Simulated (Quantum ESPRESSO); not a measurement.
# AlGa3Sb4 (ordered alloy, x = 0.75, cubic ordering, run in its primitive cell, cell built by hand): band edges, effective masses and transport, part 2 of 7

How do electrons and holes move in AlGa3Sb4 (ordered alloy, x = 0.75, cubic ordering, run in its primitive cell, cell built by hand)? Find the band edges, their curvature and the transport coefficients against doping.

Quantum ESPRESSO 7.5; DFT PBEsol, scalar-relativistic, plane waves, GBRV ultrasoft pseudopotentials.

So far, gap on the ground-state mesh (eV): step 2 (a first look on a coarse mesh) 0.345.

The structure was built from a prototype and need not be the compound's stable phase.

## (3) Relaxing the structure

Gaps and masses hang on the geometry, which is therefore relaxed at this level first.

relax.in reads:

```
 &control
    calculation='vc-relax',
    prefix='x',
    outdir='./tmp',
    pseudo_dir='./pseudo',
    tprnfor=.true.,
    tstress=.true.,
    forc_conv_thr=2.0d-05,
    etot_conv_thr=1.0d-07,
    nstep=40,
 /
 &system
    ibrav=0,
    nat=8,
    ntyp=3,
    ecutwfc=45.0,
    ecutrho=270.0,
    occupations='fixed',
    nbnd=62,
 /
 &electrons
    conv_thr=1.0d-11,
    mixing_beta=0.7,
    electron_maxstep=100,
 /
 &ions
 /
 &cell
    press_conv_thr=0.1,
 /
ATOMIC_SPECIES
 Ga     69.7230  Ga.upf
 Al     26.9815  Al.upf
 Sb    121.7600  Sb.upf
CELL_PARAMETERS angstrom
     6.106000000    0.000000000    0.000000000
     0.000000000    6.106000000    0.000000000
     0.000000000    0.000000000    6.106000000
ATOMIC_POSITIONS crystal
 Ga     0.000000000   0.000000000   0.500000000
 Ga     0.000000000   0.500000000   0.000000000
 Ga     0.500000000   0.000000000   0.000000000
 Al     0.500000000   0.500000000   0.500000000
 Sb     0.250000000   0.250000000   0.750000000
 Sb     0.250000000   0.750000000   0.250000000
 Sb     0.750000000   0.250000000   0.250000000
 Sb     0.750000000   0.750000000   0.750000000
K_POINTS automatic
 6 6 6 0 0 0
```

Started as:

```console
> OMP_NUM_THREADS=1 mpirun -n 4 pw.x -nk 4 -in relax.in > relax.out
```

The program printed:

```text
[banner, memory and clock lines left out]
Program PWSCF v.7.5

     Message from routine setup:
     using ibrav=0 with symmetry is DISCOURAGED, use correct ibrav instead

     G-vector sticks info

     bravais-lattice index     =            0
     lattice parameter (alat)  =      11.5387  a.u.
     unit-cell volume          =    1536.2681 (a.u.)^3
     number of atoms/cell      =            8
     number of atomic types    =            3
     number of electrons       =       120.00
     number of Kohn-Sham states=           62
     kinetic-energy cutoff     =      45.0000  Ry
     charge density cutoff     =     270.0000  Ry
     scf convergence threshold =      1.0E-11
     mixing beta               =       0.7000
     number of iterations used =            8  plain     mixing
     energy convergence thresh.=      1.0E-07
     force convergence thresh. =      2.0E-05
     press convergence thresh. =      1.0E-01
     Exchange-correlation= SLA  PW   PSX  PSC
                           (   1   4  10   8   0   0   0)
     nstep                     =           40

     celldm(1)=  11.538668  celldm(2)=   0.000000  celldm(3)=   0.000000
     celldm(4)=   0.000000  celldm(5)=   0.000000  celldm(6)=   0.000000

     crystal axes: (cart. coord. in units of alat)
               a(1) = (   1.000000   0.000000   0.000000 )
               a(2) = (   0.000000   1.000000   0.000000 )
               a(3) = (   0.000000   0.000000   1.000000 )

     reciprocal axes: (cart. coord. in units 2 pi/alat)
               b(1) = (  1.000000  0.000000  0.000000 )
               b(2) = (  0.000000  1.000000  0.000000 )
               b(3) = (  0.000000  0.000000  1.000000 )

     PseudoPot. # 1 for Ga read from file:
     ./pseudo/Ga.upf
     Pseudo is Ultrasoft + core correction, Zval = 19.0
     Using radial grid of  871 points,  6 beta functions with:
                l(1) =   0
                l(2) =   0
                l(3) =   1
                l(4) =   1
                l(5) =   2
                l(6) =   2
     Q(r) pseudized with  8 coefficients,  rinner =    1.250   1.250   1.250
                                                       1.250   1.250

     PseudoPot. # 2 for Al read from file:
     ./pseudo/Al.upf
     Pseudo is Ultrasoft + core correction, Zval =  3.0
     Using radial grid of  893 points,  3 beta functions with:
                l(1) =   0
                l(2) =   1
                l(3) =   2
     Q(r) pseudized with  8 coefficients,  rinner =    0.900   0.900   0.900
                                                       0.900   0.900

     PseudoPot. # 3 for Sb read from file:
     ./pseudo/Sb.upf
     Pseudo is Ultrasoft + core correction, Zval = 15.0
     Using radial grid of  891 points,  6 beta functions with:
                l(1) =   0
                l(2) =   0
                l(3) =   1
                l(4) =   1
                l(5) =   2
                l(6) =   2
     Q(r) pseudized with  8 coefficients,  rinner =    1.350   1.350   1.350
                                                       1.350   1.350

     atomic species   valence    mass     pseudopotential
     Ga               19.00    69.72300     Ga( 1.00)
     Al                3.00    26.98150     Al( 1.00)
     Sb               15.00   121.76000     Sb( 1.00)

     24 Sym. Ops. (no inversion) found

   Cartesian axes

     site n.     atom                  positions (alat units)
         1        Ga     tau(   1) = (   0.0000000   0.0000000   0.5000000  )
         2        Ga     tau(   2) = (   0.0000000   0.5000000   0.0000000  )
         3        Ga     tau(   3) = (   0.5000000   0.0000000   0.0000000  )
         4        Al     tau(   4) = (   0.5000000   0.5000000   0.5000000  )
         5        Sb     tau(   5) = (   0.2500000   0.2500000   0.7500000  )
         6        Sb     tau(   6) = (   0.2500000   0.7500000   0.2500000  )
         7        Sb     tau(   7) = (   0.7500000   0.2500000   0.2500000  )
         8        Sb     tau(   8) = (   0.7500000   0.7500000   0.7500000  )

     number of k points=    20
                       cart. coord. in units 2pi/alat
        k(    1) = (   0.0000000   0.0000000   0.0000000), wk =   0.0092593
        k(    2) = (   0.0000000   0.0000000   0.1666667), wk =   0.0555556
        k(    3) = (   0.0000000   0.0000000   0.3333333), wk =   0.0555556
        k(    4) = (   0.0000000   0.0000000  -0.5000000), wk =   0.0277778
        k(    5) = (   0.0000000   0.1666667   0.1666667), wk =   0.1111111
        k(    6) = (   0.0000000   0.1666667   0.3333333), wk =   0.2222222
        k(    7) = (   0.0000000   0.1666667  -0.5000000), wk =   0.1111111
        k(    8) = (   0.0000000   0.3333333   0.3333333), wk =   0.1111111
        k(    9) = (   0.0000000   0.3333333  -0.5000000), wk =   0.1111111
        k(   10) = (   0.0000000  -0.5000000  -0.5000000), wk =   0.0277778
        k(   11) = (   0.1666667   0.1666667   0.1666667), wk =   0.0740741
        k(   12) = (   0.1666667   0.1666667   0.3333333), wk =   0.2222222
        k(   13) = (   0.1666667   0.1666667  -0.5000000), wk =   0.1111111
        k(   14) = (   0.1666667   0.3333333   0.3333333), wk =   0.2222222
        k(   15) = (   0.1666667   0.3333333  -0.5000000), wk =   0.2222222
        k(   16) = (   0.1666667  -0.5000000  -0.5000000), wk =   0.0555556
[...]
Dense  grid:   115313 G-vectors     FFT dimensions: (  64,  64,  64)

     Smooth grid:    62669 G-vectors     FFT dimensions: (  50,  50,  50)

     Check: negative core charge=   -0.000004

     Initial potential from superposition of free atoms

     starting charge     112.9976, renormalised to     120.0000
     Starting wfcs are   76 randomized atomic wfcs

     per-process dynamical memory:   138.7 Mb

     Self-consistent Calculation

     iteration #  1     ecut=    45.00 Ry     beta= 0.70
     Davidson diagonalization with overlap
     ethr =  1.00E-02,  avg # of iterations =  5.2

     total energy              =   -1879.71449373 Ry
     estimated scf accuracy    <     141.38936170 Ry

     iteration #  2     ecut=    45.00 Ry     beta= 0.70
     Davidson diagonalization with overlap
     ethr =  1.00E-02,  avg # of iterations =  4.0

     total energy              =   -1987.13459956 Ry
     estimated scf accuracy    <     199.08688660 Ry

     iteration #  3     ecut=    45.00 Ry     beta= 0.70
     Davidson diagonalization with overlap
     ethr =  1.00E-02,  avg # of iterations =  5.3

     total energy              =   -1992.85903111 Ry
     estimated scf accuracy    <      27.53989210 Ry

     iteration #  4     ecut=    45.00 Ry     beta= 0.70
[...]
4        Al     tau(   4) = (   0.5003020   0.5003020   0.5003020  )
         5        Sb     tau(   5) = (   0.2494813   0.2494813   0.7511228  )
         6        Sb     tau(   6) = (   0.2494813   0.7511228   0.2494813  )
         7        Sb     tau(   7) = (   0.7511228   0.2494813   0.2494813  )
         8        Sb     tau(   8) = (   0.7511228   0.7511228   0.7511228  )

     number of k points=    20
                       cart. coord. in units 2pi/alat
[...]
k(   13) = (   0.1665661   0.1665661  -0.4996982), wk =   0.1111111
        k(   14) = (   0.1665661   0.3331321   0.3331321), wk =   0.2222222
        k(   15) = (   0.1665661   0.3331321  -0.4996982), wk =   0.2222222
        k(   16) = (   0.1665661  -0.4996982  -0.4996982), wk =   0.0555556
        k(   17) = (   0.3331321   0.3331321   0.3331321), wk =   0.0740741
        k(   18) = (   0.3331321   0.3331321  -0.4996982), wk =   0.1111111
        k(   19) = (   0.3331321  -0.4996982  -0.4996982), wk =   0.0555556
        k(   20) = (  -0.4996982  -0.4996982  -0.4996982), wk =   0.0092593

     Dense  grid:   115313 G-vectors     FFT dimensions: (  64,  64,  64)

     Smooth grid:    62669 G-vectors     FFT dimensions: (  50,  50,  50)

     Check: negative core charge=   -0.000004

     Initial potential from superposition of free atoms

     starting charge     112.9976, renormalised to     120.0000
     Starting wfcs are   76 randomized atomic wfcs

     per-process dynamical memory:   139.4 Mb

     Self-consistent Calculation

[...]
c_bands:  2 eigenvalues not converged
     c_bands:  1 eigenvalues not converged
     c_bands:  2 eigenvalues not converged
     c_bands:  1 eigenvalues not converged
     c_bands:  1 eigenvalues not converged
[...]
total energy              =   -1990.11746324 Ry
[...]
iteration # 13     ecut=    45.00 Ry     beta= 0.70
     Davidson diagonalization with overlap
     ethr =  5.01E-10,  avg # of iterations =  4.2

     total energy              =   -1990.11746331 Ry
     estimated scf accuracy    <       0.00000026 Ry

     iteration # 14     ecut=    45.00 Ry     beta= 0.70
     Davidson diagonalization with overlap
     ethr =  2.20E-10,  avg # of iterations =  2.5

     total energy              =   -1990.11746334 Ry
     estimated scf accuracy    <       0.00000003 Ry

     iteration # 15     ecut=    45.00 Ry     beta= 0.70
     Davidson diagonalization with overlap
     ethr =  2.55E-11,  avg # of iterations =  3.5

     total energy              =   -1990.11746335 Ry
     estimated scf accuracy    <          1.5E-09 Ry

     iteration # 16     ecut=    45.00 Ry     beta= 0.70
     Davidson diagonalization with overlap
     ethr =  1.22E-12,  avg # of iterations =  4.1

     total energy              =   -1990.11746335 Ry
     estimated scf accuracy    <          3.9E-11 Ry

     iteration # 17     ecut=    45.00 Ry     beta= 0.70
     Davidson diagonalization with overlap
     ethr =  1.00E-13,  avg # of iterations =  2.5

     total energy              =   -1990.11746335 Ry
     estimated scf accuracy    <          4.6E-12 Ry

     iteration # 18     ecut=    45.00 Ry     beta= 0.70
     Davidson diagonalization with overlap
     ethr =  1.00E-13,  avg # of iterations =  2.0

     total energy              =   -1990.11746335 Ry
     estimated scf accuracy    <          2.9E-12 Ry

     iteration # 19     ecut=    45.00 Ry     beta= 0.70
     Davidson diagonalization with overlap
     ethr =  1.00E-13,  avg # of iterations =  1.0

     total energy              =   -1990.11746335 Ry
     estimated scf accuracy    <          4.9E-13 Ry

     iteration # 20     ecut=    45.00 Ry     beta= 0.70
     Davidson diagonalization with overlap
     ethr =  1.00E-13,  avg # of iterations =  1.0

     End of self-consistent calculation

[...]
k = 0.0000 0.0000 0.3331 (  7856 PWs)   bands (ev):

[...]
k = 0.0000 0.0000-0.4997 (  7856 PWs)   bands (ev):

[...]
k = 0.0000 0.1666 0.1666 (  7841 PWs)   bands (ev):

[...]
k = 0.0000 0.1666 0.3331 (  7840 PWs)   bands (ev):

[...]
k = 0.0000 0.1666-0.4997 (  7852 PWs)   bands (ev):

[...]
k = 0.0000 0.3331 0.3331 (  7842 PWs)   bands (ev):

[...]
k = 0.0000 0.3331-0.4997 (  7832 PWs)   bands (ev):

[...]
k = 0.0000-0.4997-0.4997 (  7836 PWs)   bands (ev):

[...]
k = 0.1666 0.1666 0.1666 (  7847 PWs)   bands (ev):

[...]
k = 0.1666 0.1666 0.3331 (  7854 PWs)   bands (ev):

[...]
k = 0.1666 0.1666-0.4997 (  7866 PWs)   bands (ev):

[...]
k = 0.1666 0.3331 0.3331 (  7850 PWs)   bands (ev):

[...]
k = 0.1666 0.3331-0.4997 (  7830 PWs)   bands (ev):

[...]
k = 0.1666-0.4997-0.4997 (  7840 PWs)   bands (ev):

[...]
6.5371   6.5549   6.5549   6.5771   9.5257   9.5260

          k = 0.3331 0.3331 0.3331 (  7826 PWs)   bands (ev):

[...]
6.1387   6.1666   6.8124   6.8124   8.4593   9.3665

          k = 0.3331 0.3331-0.4997 (  7852 PWs)   bands (ev):

[...]
6.2754   6.2907   6.4421   6.4875   8.8312   9.0371

          k = 0.3331-0.4997-0.4997 (  7864 PWs)   bands (ev):

[...]
1.5538   1.5538   1.5585   2.1418   5.9309   5.9513   5.9513   6.0406
     6.5768   6.5890   6.5890   6.6185   8.7297   8.7596

          k =-0.4997-0.4997-0.4997 (  7784 PWs)   bands (ev):

   -86.6087 -86.6087 -86.6087 -86.6086 -86.6086 -86.6086 -86.6078 -86.6076
   -86.6076 -20.8834 -20.8834 -20.8834 -20.8830 -20.8830 -20.8830 -20.8804
   -20.8804 -20.8671 -20.8651 -20.8651 -20.8651 -20.8553 -20.8553 -20.8543
   -20.8543 -20.8543 -20.8528 -20.8528 -20.8528  -7.2081  -7.1942  -7.1942
    -7.1942  -7.1670  -7.1670  -7.1670  -7.1644  -7.1644  -7.1291  -7.1291
    -7.1291  -7.1279  -7.1279  -7.1279  -2.1261  -2.1261  -2.1261  -1.8926
     1.3872   1.3872   1.3872   1.9608   6.5911   6.5911   6.5911   6.5971
     6.5971   6.6402   6.6402   6.6402   8.1116   8.1116

     highest occupied, lowest unoccupied level (ev):     7.7061    8.0300

!    total energy              =   -1990.11746335 Ry
     estimated scf accuracy    <          4.6E-14 Ry

     The total energy is the sum of the following terms:
     one-electron contribution =   -1675.06249719 Ry
     hartree contribution      =     883.99477639 Ry
     xc contribution           =    -322.52593442 Ry
     ewald contribution        =    -876.52380813 Ry

     convergence has been achieved in  20 iterations

     Forces acting on atoms (cartesian axes, Ry/au):

     atom    1 type  1   force =     0.00000000    0.00000000    0.00000000
     atom    2 type  1   force =     0.00000000    0.00000000    0.00000000
     atom    3 type  1   force =     0.00000000    0.00000000    0.00000000
     atom    4 type  2   force =     0.00000000    0.00000000    0.00000000
     atom    5 type  3   force =    -0.00001260   -0.00001260    0.00001260
     atom    6 type  3   force =    -0.00001260    0.00001260   -0.00001260
     atom    7 type  3   force =     0.00001260   -0.00001260   -0.00001260
     atom    8 type  3   force =     0.00001260    0.00001260    0.00001260

     Total force =     0.000044     Total SCF correction =     0.000001

     Computing stress (Cartesian axis) and pressure

          total   stress  (Ry/bohr**3)                   (kbar)     P=       -0.04
  -0.00000028   0.00000000   0.00000000           -0.04        0.00        0.00
   0.00000000  -0.00000028   0.00000000            0.00       -0.04        0.00
   0.00000000   0.00000000  -0.00000028            0.00        0.00       -0.04

     XML data file, charge density, pseudopotentials, collected wavefunctions
```

It took 6 min on 4 MPI ranks of Intel Xeon Platinum 8488C (Sapphire Rapids), shared host; peak memory 0.29 GiB; 24 min of CPU time.

Step by step:

```csv
step,energy less that of the first step (eV),largest force (eV/Å),volume (Å³)
1,0.0000,0.0811,227.65
2,-0.0005,0.0620,227.77
3,-0.0010,0.0410,227.88
4,-0.0013,0.0098,228.04
5,-0.0013,0.0007,228.07
6,-0.0013,0.0006,228.06
7,-0.0024,0.0006,228.06
```

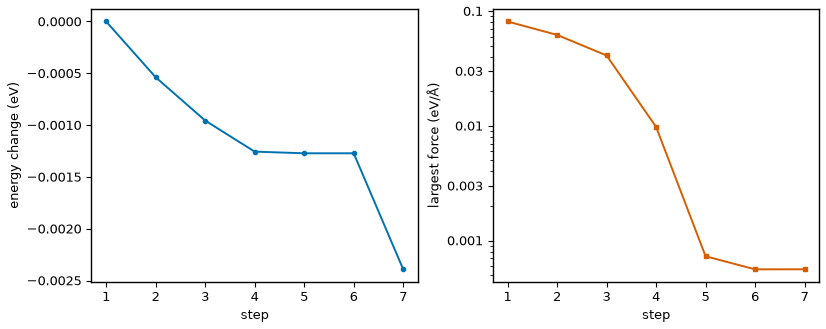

Energy and largest force along the relaxation.

```csv
"conventional cell, symmetrised",before,after,change
a (Å),6.106,6.110,+0.1 %
b (Å),6.106,6.110,+0.1 %
c (Å),6.106,6.110,+0.1 %
volume (Å³/atom),28.46,28.51,+0.2 %
```

Numbers from this step:

- free energy: -27076.9275 eV
- energy per atom: -3384.6159 eV
- volume per atom: 28.51 Å³
- pressure: -0.004 GPa
- gap on the ground-state mesh: 0.3239 eV

The relaxation ends with a largest force of 5.6e-4 eV/Å.

[end of part 2 of 7]

[Launcher and loader lines and one remark on files are left out of these logs.]

[Logs are printed without paths, hosts, clocks, repeated set-up lines and the standing remarks that a program may print on its own settings, such as how far it seeks lower states.]

[Hosts, paths, dates, database ids (printed as entryN), source tags and the programs' standing remarks are cut or masked in the printed files.]
